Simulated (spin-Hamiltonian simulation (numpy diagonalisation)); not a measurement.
# EPR spectrum of Cd⁺

This powder spectrum is simulated, not measured: a spin Hamiltonian for Cd⁺ (an ion with a single 5s electron) with chosen parameters was diagonalised for many field directions at 9.3 GHz.

Parameters: spin S = 1/2; g = 1.9869, 1.9886 and 1.9901 along x, y and z; A(¹¹³Cd) = −11710, −11680 and −11730 MHz along x, y and z; six neighbouring Cs atoms with an isotropic coupling of 14.1 MHz and a dipolar one of 0.480 MHz to ¹³³Cs; line width 3 mT from peak to peak.

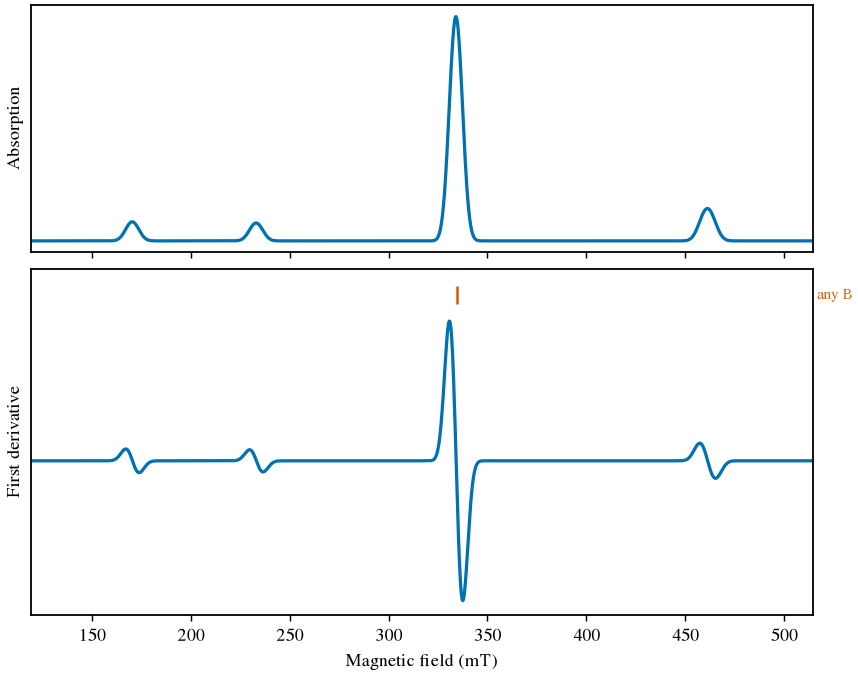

The mark above the curve shows the computed position, which hardly depends on the direction of the field, hyperfine splitting left out.

## Exercises

1. Where do ¹¹³Cd atoms absorb, and why not evenly on both sides of 334 mT?

## Answers

1. At 233.8 and 463.5 mT for a field along z. The hyperfine coupling of 11.7 GHz isn't small beside the microwave quantum of 9.3 GHz, so electron and nuclear spin don't follow the field separately. ¹¹¹Cd, whose coupling is 4 % smaller, absorbs at 171.1 and 459.9 mT.
